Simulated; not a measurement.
Molecular dynamics of WH₂F₄ (part 1 of 3)

The run: molecular dynamics of WH₂F₄. Method and program: RKS PBE/def2-SVP.

It belongs to a series of runs on one base structure; here: dynamics from the highest image of the converged band. Figures and captions count atoms from 1; the log counts them from 0 in places.

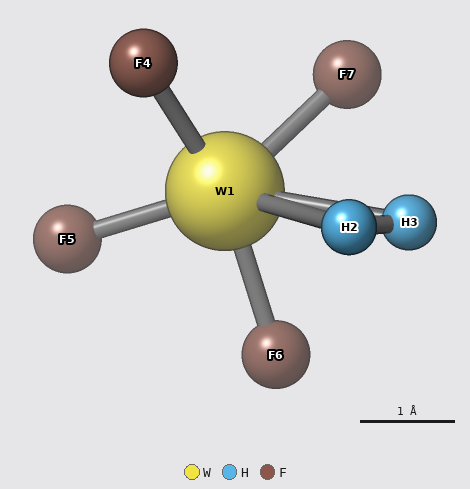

The structure as given in the input (ball-and-stick view, seen at a tilt; atoms are numbered from 1 in the order of the input). Sticks mark near contacts. Bond lengths as drawn: F–W 1.86 to 1.88 Å, H–H 0.81 Å and H–W 2.03 to 2.22 Å.

### Input
```yaml
crystal:
  periodic: [false, false, false]
  atoms:
    - { symbol: W, position_ang: [-0.309876, 0.047542, -0.075251] }
    - { symbol: H, position_ang: [1.323147, -0.041916, 1.122331] }
    - { symbol: H, position_ang: [1.756704, -0.458426, 0.575342] }
    - { symbol: F, position_ang: [-0.518005, 1.892227, 0.08237] }
    - { symbol: F, position_ang: [-2.169614, -0.064559, -0.015105] }
    - { symbol: F, position_ang: [-0.287079, -1.723469, 0.498572] }
    - { symbol: F, position_ang: [0.974424, 0.348601, -1.418559] }
basis:
  gaussian: { orbitals: def2-SVP }
hamiltonian:
  xc: pbe
md:
  timestep: 0.5
  n_steps: 200
  ensemble: nve
  temperature: 100.0
  initial_velocities: maxwell_boltzmann
  seed: 5721
```

Launched with:
```bash
dft run input.yaml --threads 2 --pin off --max-ram 3072MiB --backend cpu --events-out ev --progress --plain --runs-dir out
```

### Log
```
Engine: dft, aarch64-unknown-linux-gnu
Functional definition: PBE
  parameter kappa = 0.804
  parameter beta = 0.06672455060314922
  exchange = pbe_x(kappa = kappa, mu = beta*pi^2/3)
  correlation = pbe_c(beta = beta)
1015 factors; their error is unknown
mean field evaluation 1: about -12704.9230 eV, gradient 6.3e1 eV
mean field evaluation 2: about -12613.7912 eV, gradient 2.4e2 eV
mean field evaluation 4: about -12711.0154 eV, gradient 1.6e1 eV
mean field evaluation 8: about -12711.4869 eV, gradient 2.9e-1 eV
mean field evaluation 16: about -12711.4177 eV, gradient 3.4e-3 eV
mean field -12711.41770319 eV, -467.1359844840 hartree, gradient 3.9e-6 eV, S^2 0.000000; 0 other end points of the search recorded, 0 dependent functions left out
the calculation of the forces begins
reference -12711.41776956 eV, -467.1359869228 hartree; 26, 26 occupied and 72, 72 virtual orbitals, 1015 factors
md step     0: t =     0.00 fs  T =   100.0 K  F+E_penalty+E_count = -12711.41770319 eV  E_kin = 0.064630 eV  conserved = -12711.35307319 eV  (36 SCF iters)
these checks for a lower state are left out or cut short: starts, cluster_reference, orbital_swaps, neighbouring_geometries, increment
1015 factors; their error is unknown
mean field evaluation 32: about -12711.4170 eV, gradient 1.4e-5 eV
mean field -12711.41697941 eV, -467.1359578856 hartree, gradient 1.4e-5 eV, S^2 0.000000; 0 other end points of the search recorded, 0 dependent functions left out
the calculation of the forces begins
reference -12711.41704578 eV, -467.1359603246 hartree; 26, 26 occupied and 72, 72 virtual orbitals, 1015 factors
md step     1: t =     0.50 fs  T =    98.9 K  F+E_penalty+E_count = -12711.41697941 eV  E_kin = 0.063914 eV  conserved = -12711.35306517 eV  (36 SCF iters)
[... from here on the SCF iterations and repeated set-up lines of each step are left out, up to the last step ...]
md step     2: t =     1.00 fs  T =    95.7 K  F+E_penalty+E_count = -12711.41490964 eV  E_kin = 0.061874 eV  conserved = -12711.35303592 eV  (36 SCF iters)
md step     3: t =     1.50 fs  T =    91.2 K  F+E_penalty+E_count = -12711.41196752 eV  E_kin = 0.058971 eV  conserved = -12711.35299651 eV  (36 SCF iters)
md step     4: t =     2.00 fs  T =    86.4 K  F+E_penalty+E_count = -12711.40878275 eV  E_kin = 0.055822 eV  conserved = -12711.35296052 eV  (36 SCF iters)
md step     5: t =     2.50 fs  T =    82.0 K  F+E_penalty+E_count = -12711.40592534 eV  E_kin = 0.052986 eV  conserved = -12711.35293982 eV  (37 SCF iters)
md step     6: t =     3.00 fs  T =    78.6 K  F+E_penalty+E_count = -12711.40372039 eV  E_kin = 0.050780 eV  conserved = -12711.35294076 eV  (37 SCF iters)
md step     7: t =     3.50 fs  T =    76.1 K  F+E_penalty+E_count = -12711.40214744 eV  E_kin = 0.049185 eV  conserved = -12711.35296273 eV  (36 SCF iters)
md step     8: t =     4.00 fs  T =    74.0 K  F+E_penalty+E_count = -12711.40085372 eV  E_kin = 0.047856 eV  conserved = -12711.35299756 eV  (36 SCF iters)
md step     9: t =     4.50 fs  T =    71.6 K  F+E_penalty+E_count = -12711.39928979 eV  E_kin = 0.046259 eV  conserved = -12711.35303061 eV  (36 SCF iters)
md step    10: t =     5.00 fs  T =    67.9 K  F+E_penalty+E_count = -12711.39694413 eV  E_kin = 0.043899 eV  conserved = -12711.35304479 eV  (36 SCF iters)
md step    11: t =     5.50 fs  T =    62.8 K  F+E_penalty+E_count = -12711.39360733 eV  E_kin = 0.040579 eV  conserved = -12711.35302845 eV  (37 SCF iters)
md step    12: t =     6.00 fs  T =    56.6 K  F+E_penalty+E_count = -12711.38954672 eV  E_kin = 0.036563 eV  conserved = -12711.35298335 eV  (37 SCF iters)
md step    13: t =     6.50 fs  T =    50.3 K  F+E_penalty+E_count = -12711.38546916 eV  E_kin = 0.032541 eV  conserved = -12711.35292800 eV  (36 SCF iters)
md step    14: t =     7.00 fs  T =    45.4 K  F+E_penalty+E_count = -12711.38223117 eV  E_kin = 0.029341 eV  conserved = -12711.35289002 eV  (36 SCF iters)
md step    15: t =     7.50 fs  T =    42.6 K  F+E_penalty+E_count = -12711.38041704 eV  E_kin = 0.027527 eV  conserved = -12711.35288972 eV  (37 SCF iters)
md step    16: t =     8.00 fs  T =    41.9 K  F+E_penalty+E_count = -12711.38003244 eV  E_kin = 0.027106 eV  conserved = -12711.35292618 eV  (37 SCF iters)
md step    17: t =     8.50 fs  T =    42.6 K  F+E_penalty+E_count = -12711.38051797 eV  E_kin = 0.027540 eV  conserved = -12711.35297777 eV  (37 SCF iters)
md step    18: t =     9.00 fs  T =    43.4 K  F+E_penalty+E_count = -12711.38107500 eV  E_kin = 0.028058 eV  conserved = -12711.35301671 eV  (38 SCF iters)
md step    19: t =     9.50 fs  T =    43.4 K  F+E_penalty+E_count = -12711.38108953 eV  E_kin = 0.028064 eV  conserved = -12711.35302553 eV  (34 SCF iters)
md step    20: t =    10.00 fs  T =    42.4 K  F+E_penalty+E_count = -12711.38040735 eV  E_kin = 0.027403 eV  conserved = -12711.35300398 eV  (38 SCF iters)
md step    21: t =    10.50 fs  T =    40.8 K  F+E_penalty+E_count = -12711.37934778 eV  E_kin = 0.026382 eV  conserved = -12711.35296536 eV  (38 SCF iters)
md step    22: t =    11.00 fs  T =    39.6 K  F+E_penalty+E_count = -12711.37850417 eV  E_kin = 0.025576 eV  conserved = -12711.35292787 eV  (37 SCF iters)
md step    23: t =    11.50 fs  T =    39.5 K  F+E_penalty+E_count = -12711.37846052 eV  E_kin = 0.025554 eV  conserved = -12711.35290688 eV  (38 SCF iters)
md step    24: t =    12.00 fs  T =    41.2 K  F+E_penalty+E_count = -12711.37954637 eV  E_kin = 0.026636 eV  conserved = -12711.35291044 eV  (38 SCF iters)
md step    25: t =    12.50 fs  T =    44.5 K  F+E_penalty+E_count = -12711.38170578 eV  E_kin = 0.028768 eV  conserved = -12711.35293769 eV  (37 SCF iters)
md step    26: t =    13.00 fs  T =    48.8 K  F+E_penalty+E_count = -12711.38450937 eV  E_kin = 0.031530 eV  conserved = -12711.35297930 eV  (37 SCF iters)
md step    27: t =    13.50 fs  T =    53.0 K  F+E_penalty+E_count = -12711.38730238 eV  E_kin = 0.034283 eV  conserved = -12711.35301980 eV  (36 SCF iters)
md step    28: t =    14.00 fs  T =    56.3 K  F+E_penalty+E_count = -12711.38944842 eV  E_kin = 0.036406 eV  conserved = -12711.35304252 eV  (36 SCF iters)
md step    29: t =    14.50 fs  T =    58.1 K  F+E_penalty+E_count = -12711.39058899 eV  E_kin = 0.037552 eV  conserved = -12711.35303667 eV  (36 SCF iters)
md step    30: t =    15.00 fs  T =    58.5 K  F+E_penalty+E_count = -12711.39080710 eV  E_kin = 0.037803 eV  conserved = -12711.35300424 eV  (36 SCF iters)
md step    31: t =    15.50 fs  T =    58.2 K  F+E_penalty+E_count = -12711.39059173 eV  E_kin = 0.037630 eV  conserved = -12711.35296185 eV  (36 SCF iters)
md step    32: t =    16.00 fs  T =    58.3 K  F+E_penalty+E_count = -12711.39058268 eV  E_kin = 0.037649 eV  conserved = -12711.35293321 eV  (36 SCF iters)
md step    33: t =    16.50 fs  T =    59.2 K  F+E_penalty+E_count = -12711.39121204 eV  E_kin = 0.038277 eV  conserved = -12711.35293511 eV  (36 SCF iters)
md step    34: t =    17.00 fs  T =    61.1 K  F+E_penalty+E_count = -12711.39245250 eV  E_kin = 0.039486 eV  conserved = -12711.35296636 eV  (36 SCF iters)
md step    35: t =    17.50 fs  T =    63.2 K  F+E_penalty+E_count = -12711.39383402 eV  E_kin = 0.040825 eV  conserved = -12711.35300894 eV  (36 SCF iters)
md step    36: t =    18.00 fs  T =    64.5 K  F+E_penalty+E_count = -12711.39471309 eV  E_kin = 0.041673 eV  conserved = -12711.35304010 eV  (36 SCF iters)
md step    37: t =    18.50 fs  T =    64.3 K  F+E_penalty+E_count = -12711.39461777 eV  E_kin = 0.041573 eV  conserved = -12711.35304518 eV  (37 SCF iters)
md step    38: t =    19.00 fs  T =    62.6 K  F+E_penalty+E_count = -12711.39347247 eV  E_kin = 0.040449 eV  conserved = -12711.35302377 eV  (35 SCF iters)
md step    39: t =    19.50 fs  T =    59.8 K  F+E_penalty+E_count = -12711.39161181 eV  E_kin = 0.038625 eV  conserved = -12711.35298640 eV  (37 SCF iters)
md step    40: t =    20.00 fs  T =    56.7 K  F+E_penalty+E_count = -12711.38962215 eV  E_kin = 0.036674 eV  conserved = -12711.35294790 eV  (36 SCF iters)
md step    41: t =    20.50 fs  T =    54.4 K  F+E_penalty+E_count = -12711.38811068 eV  E_kin = 0.035189 eV  conserved = -12711.35292141 eV  (37 SCF iters)
md step    42: t =    21.00 fs  T =    53.5 K  F+E_penalty+E_count = -12711.38749667 eV  E_kin = 0.034582 eV  conserved = -12711.35291480 eV  (36 SCF iters)
md step    43: t =    21.50 fs  T =    54.1 K  F+E_penalty+E_count = -12711.38788403 eV  E_kin = 0.034954 eV  conserved = -12711.35292959 eV  (37 SCF iters)
md step    44: t =    22.00 fs  T =    55.8 K  F+E_penalty+E_count = -12711.38903897 eV  E_kin = 0.036079 eV  conserved = -12711.35296044 eV  (37 SCF iters)
md step    45: t =    22.50 fs  T =    58.0 K  F+E_penalty+E_count = -12711.39047702 eV  E_kin = 0.037481 eV  conserved = -12711.35299625 eV  (36 SCF iters)
md step    46: t =    23.00 fs  T =    59.8 K  F+E_penalty+E_count = -12711.39164227 eV  E_kin = 0.038620 eV  conserved = -12711.35302259 eV  (36 SCF iters)
md step    47: t =    23.50 fs  T =    60.5 K  F+E_penalty+E_count = -12711.39213627 eV  E_kin = 0.039110 eV  conserved = -12711.35302620 eV  (36 SCF iters)
md step    48: t =    24.00 fs  T =    60.2 K  F+E_penalty+E_count = -12711.39191874 eV  E_kin = 0.038916 eV  conserved = -12711.35300228 eV  (36 SCF iters)
md step    49: t =    24.50 fs  T =    59.4 K  F+E_penalty+E_count = -12711.39137471 eV  E_kin = 0.038415 eV  conserved = -12711.35295947 eV  (37 SCF iters)
md step    50: t =    25.00 fs  T =    59.2 K  F+E_penalty+E_count = -12711.39117234 eV  E_kin = 0.038254 eV  conserved = -12711.35291882 eV  (36 SCF iters)
md step    51: t =    25.50 fs  T =    60.4 K  F+E_penalty+E_count = -12711.39193663 eV  E_kin = 0.039033 eV  conserved = -12711.35290365 eV  (36 SCF iters)
md step    52: t =    26.00 fs  T =    63.4 K  F+E_penalty+E_count = -12711.39389731 eV  E_kin = 0.040972 eV  conserved = -12711.35292493 eV  (36 SCF iters)
md step    53: t =    26.50 fs  T =    67.7 K  F+E_penalty+E_count = -12711.39672621 eV  E_kin = 0.043753 eV  conserved = -12711.35297328 eV  (36 SCF iters)
md step    54: t =    27.00 fs  T =    72.2 K  F+E_penalty+E_count = -12711.39967775 eV  E_kin = 0.046653 eV  conserved = -12711.35302524 eV  (36 SCF iters)
md step    55: t =    27.50 fs  T =    75.6 K  F+E_penalty+E_count = -12711.40194730 eV  E_kin = 0.048890 eV  conserved = -12711.35305718 eV  (35 SCF iters)
md step    56: t =    28.00 fs  T =    77.3 K  F+E_penalty+E_count = -12711.40303540 eV  E_kin = 0.049978 eV  conserved = -12711.35305753 eV  (35 SCF iters)
md step    57: t =    28.50 fs  T =    77.2 K  F+E_penalty+E_count = -12711.40293139 eV  E_kin = 0.049902 eV  conserved = -12711.35302982 eV  (34 SCF iters)
md step    58: t =    29.00 fs  T =    75.9 K  F+E_penalty+E_count = -12711.40206387 eV  E_kin = 0.049076 eV  conserved = -12711.35298835 eV  (37 SCF iters)
md step    59: t =    29.50 fs  T =    74.5 K  F+E_penalty+E_count = -12711.40108222 eV  E_kin = 0.048132 eV  conserved = -12711.35295031 eV  (35 SCF iters)
md step    60: t =    30.00 fs  T =    73.7 K  F+E_penalty+E_count = -12711.40058371 eV  E_kin = 0.047654 eV  conserved = -12711.35293010 eV  (35 SCF iters)
md step    61: t =    30.50 fs  T =    74.2 K  F+E_penalty+E_count = -12711.40088262 eV  E_kin = 0.047947 eV  conserved = -12711.35293560 eV  (35 SCF iters)
md step    62: t =    31.00 fs  T =    75.7 K  F+E_penalty+E_count = -12711.40188621 eV  E_kin = 0.048920 eV  conserved = -12711.35296578 eV  (35 SCF iters)
md step    63: t =    31.50 fs  T =    77.5 K  F+E_penalty+E_count = -12711.40311351 eV  E_kin = 0.050103 eV  conserved = -12711.35301032 eV  (34 SCF iters)
md step    64: t =    32.00 fs  T =    78.6 K  F+E_penalty+E_count = -12711.40386520 eV  E_kin = 0.050814 eV  conserved = -12711.35305085 eV  (35 SCF iters)
md step    65: t =    32.50 fs  T =    78.1 K  F+E_penalty+E_count = -12711.40351555 eV  E_kin = 0.050449 eV  conserved = -12711.35306660 eV  (35 SCF iters)
md step    66: t =    33.00 fs  T =    75.5 K  F+E_penalty+E_count = -12711.40183375 eV  E_kin = 0.048789 eV  conserved = -12711.35304432 eV  (35 SCF iters)
md step    67: t =    33.50 fs  T =    71.5 K  F+E_penalty+E_count = -12711.39917804 eV  E_kin = 0.046189 eV  conserved = -12711.35298909 eV  (35 SCF iters)
md step    68: t =    34.00 fs  T =    67.3 K  F+E_penalty+E_count = -12711.39640490 eV  E_kin = 0.043478 eV  conserved = -12711.35292702 eV  (35 SCF iters)
md step    69: t =    34.50 fs  T =    64.3 K  F+E_penalty+E_count = -12711.39446425 eV  E_kin = 0.041572 eV  conserved = -12711.35289250 eV  (34 SCF iters)
md step    70: t =    35.00 fs  T =    63.4 K  F+E_penalty+E_count = -12711.39387846 eV  E_kin = 0.040973 eV  conserved = -12711.35290570 eV  (35 SCF iters)
md step    71: t =    35.50 fs  T =    64.2 K  F+E_penalty+E_count = -12711.39444457 eV  E_kin = 0.041488 eV  conserved = -12711.35295667 eV  (34 SCF iters)
md step    72: t =    36.00 fs  T =    65.6 K  F+E_penalty+E_count = -12711.39538313 eV  E_kin = 0.042371 eV  conserved = -12711.35301260 eV  (35 SCF iters)
md step    73: t =    36.50 fs  T =    66.2 K  F+E_penalty+E_count = -12711.39583199 eV  E_kin = 0.042791 eV  conserved = -12711.35304054 eV  (34 SCF iters)
md step    74: t =    37.00 fs  T =    65.5 K  F+E_penalty+E_count = -12711.39535038 eV  E_kin = 0.042324 eV  conserved = -12711.35302676 eV  (35 SCF iters)
md step    75: t =    37.50 fs  T =    63.7 K  F+E_penalty+E_count = -12711.39413774 eV  E_kin = 0.041157 eV  conserved = -12711.35298060 eV  (34 SCF iters)
md step    76: t =    38.00 fs  T =    61.8 K  F+E_penalty+E_count = -12711.39289884 eV  E_kin = 0.039973 eV  conserved = -12711.35292565 eV  (34 SCF iters)
md step    77: t =    38.50 fs  T =    61.3 K  F+E_penalty+E_count = -12711.39248316 eV  E_kin = 0.039597 eV  conserved = -12711.35288666 eV  (35 SCF iters)
md step    78: t =    39.00 fs  T =    62.8 K  F+E_penalty+E_count = -12711.39349432 eV  E_kin = 0.040614 eV  conserved = -12711.35288071 eV  (35 SCF iters)
md step    79: t =    39.50 fs  T =    66.7 K  F+E_penalty+E_count = -12711.39602302 eV  E_kin = 0.043112 eV  conserved = -12711.35291103 eV  (34 SCF iters)
md step    80: t =    40.00 fs  T =    72.2 K  F+E_penalty+E_count = -12711.39959657 eV  E_kin = 0.046631 eV  conserved = -12711.35296599 eV  (35 SCF iters)
md step    81: t =    40.50 fs  T =    77.9 K  F+E_penalty+E_count = -12711.40336827 eV  E_kin = 0.050347 eV  conserved = -12711.35302118 eV  (35 SCF iters)
md step    82: t =    41.00 fs  T =    82.7 K  F+E_penalty+E_count = -12711.40650337 eV  E_kin = 0.053456 eV  conserved = -12711.35304784 eV  (35 SCF iters)
md step    83: t =    41.50 fs  T =    86.0 K  F+E_penalty+E_count = -12711.40862209 eV  E_kin = 0.055595 eV  conserved = -12711.35302741 eV  (34 SCF iters)
md step    84: t =    42.00 fs  T =    88.4 K  F+E_penalty+E_count = -12711.41007050 eV  E_kin = 0.057104 eV  conserved = -12711.35296682 eV  (34 SCF iters)
md step    85: t =    42.50 fs  T =    91.1 K  F+E_penalty+E_count = -12711.41179665 eV  E_kin = 0.058896 eV  conserved = -12711.35290114 eV  (34 SCF iters)
md step    86: t =    43.00 fs  T =    95.8 K  F+E_penalty+E_count = -12711.41480813 eV  E_kin = 0.061934 eV  conserved = -12711.35287417 eV  (35 SCF iters)
md step    87: t =    43.50 fs  T =   103.1 K  F+E_penalty+E_count = -12711.41951314 eV  E_kin = 0.066607 eV  conserved = -12711.35290657 eV  (35 SCF iters)
md step    88: t =    44.00 fs  T =   112.1 K  F+E_penalty+E_count = -12711.42541546 eV  E_kin = 0.072437 eV  conserved = -12711.35297893 eV  (34 SCF iters)
md step    89: t =    44.50 fs  T =   121.2 K  F+E_penalty+E_count = -12711.43140726 eV  E_kin = 0.078360 eV  conserved = -12711.35304686 eV  (35 SCF iters)
md step    90: t =    45.00 fs  T =   129.0 K  F+E_penalty+E_count = -12711.43644142 eV  E_kin = 0.083369 eV  conserved = -12711.35307259 eV  (35 SCF iters)
md step    91: t =    45.50 fs  T =   134.7 K  F+E_penalty+E_count = -12711.44010966 eV  E_kin = 0.087062 eV  conserved = -12711.35304735 eV  (34 SCF iters)
md step    92: t =    46.00 fs  T =   138.9 K  F+E_penalty+E_count = -12711.44279254 eV  E_kin = 0.089803 eV  conserved = -12711.35298970 eV  (35 SCF iters)
md step    93: t =    46.50 fs  T =   143.0 K  F+E_penalty+E_count = -12711.44538317 eV  E_kin = 0.092452 eV  conserved = -12711.35293067 eV  (34 SCF iters)
md step    94: t =    47.00 fs  T =   148.4 K  F+E_penalty+E_count = -12711.44880530 eV  E_kin = 0.095907 eV  conserved = -12711.35289795 eV  (35 SCF iters)
md step    95: t =    47.50 fs  T =   155.8 K  F+E_penalty+E_count = -12711.45357373 eV  E_kin = 0.100668 eV  conserved = -12711.35290580 eV  (34 SCF iters)
md step    96: t =    48.00 fs  T =   165.0 K  F+E_penalty+E_count = -12711.45956410 eV  E_kin = 0.106613 eV  conserved = -12711.35295117 eV  (34 SCF iters)
md step    97: t =    48.50 fs  T =   174.9 K  F+E_penalty+E_count = -12711.46606238 eV  E_kin = 0.113049 eV  conserved = -12711.35301386 eV  (34 SCF iters)
md step    98: t =    49.00 fs  T =   184.2 K  F+E_penalty+E_count = -12711.47208472 eV  E_kin = 0.119022 eV  conserved = -12711.35306308 eV  (34 SCF iters)
md step    99: t =    49.50 fs  T =   191.5 K  F+E_penalty+E_count = -12711.47686257 eV  E_kin = 0.123793 eV  conserved = -12711.35306969 eV  (33 SCF iters)
md step   100: t =    50.00 fs  T =   196.9 K  F+E_penalty+E_count = -12711.48028560 eV  E_kin = 0.127261 eV  conserved = -12711.35302471 eV  (34 SCF iters)
md step   101: t =    50.50 fs  T =   201.3 K  F+E_penalty+E_count = -12711.48302820 eV  E_kin = 0.130077 eV  conserved = -12711.35295105 eV  (35 SCF iters)
md step   102: t =    51.00 fs  T =   206.2 K  F+E_penalty+E_count = -12711.48619329 eV  E_kin = 0.133298 eV  conserved = -12711.35289492 eV  (34 SCF iters)
md step   103: t =    51.50 fs  T =   213.1 K  F+E_penalty+E_count = -12711.49061778 eV  E_kin = 0.137723 eV  conserved = -12711.35289477 eV  (34 SCF iters)
md step   104: t =    52.00 fs  T =   221.8 K  F+E_penalty+E_count = -12711.49630290 eV  E_kin = 0.143352 eV  conserved = -12711.35295118 eV  (35 SCF iters)
md step   105: t =    52.50 fs  T =   231.1 K  F+E_penalty+E_count = -12711.50240799 eV  E_kin = 0.149382 eV  conserved = -12711.35302610 eV  (35 SCF iters)
md step   106: t =    53.00 fs  T =   239.4 K  F+E_penalty+E_count = -12711.50781750 eV  E_kin = 0.154745 eV  conserved = -12711.35307231 eV  (34 SCF iters)
```

The PBE/def2-SVP dynamics run behind this (7 atoms in its input) took 5.6 min (wall time) on 2 threads of Arm Neoverse V2, with a peak memory of 0.16 GiB. The host was shared with other jobs. The program was a development build.
